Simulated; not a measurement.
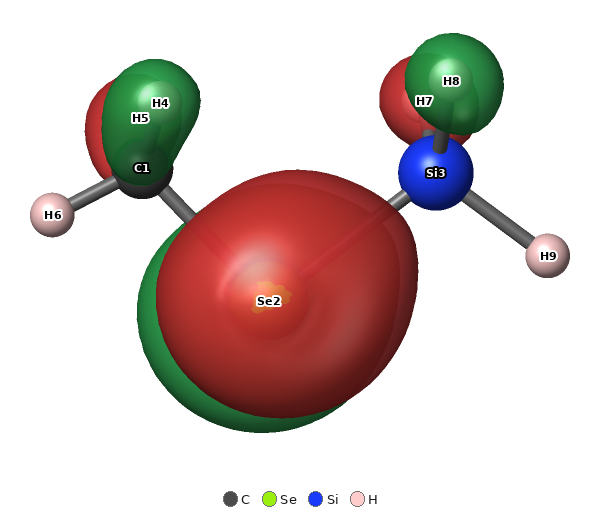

Figure 1: CH6SeSi (SMILES C[Se][SiH3]). The HOMO at ±0.1 Å⁻³ᐟ² (green and red are the two phases), seen across its widest extent.

Geometry: PBE-D3(BJ)/def2-SVP.

All numbers below come from isolated molecule in a Gaussian basis; Kohn-Sham density functional theory, functional PBE0.

```tsv
atom	x (Å)	y (Å)	z (Å)
C	0.9300	0.6413	1.7534
Se	0.1518	0.9972	-0.0300
Si	0.2120	-1.1685	-0.7721
H	0.2847	-0.0474	2.3298
H	1.9506	0.2261	1.6578
H	0.9788	1.6171	2.2712
H	1.6195	-1.7060	-0.8030
H	-0.6116	-2.0777	0.1030
H	-0.3559	-1.1480	-2.1627
```

### Describe this orbital and give its energy.

By Hirshfeld shares it lies mainly on Se2 (about 80 %); largely a lone pair of Se2. Its energy is −6.64 eV.

Time and hardware: the run behind this (9 atoms in its input) needed 2.2 s (wall time) on 2 threads of AMD EPYC 9R45 (Zen 5). The host was shared, and the program was a development build.
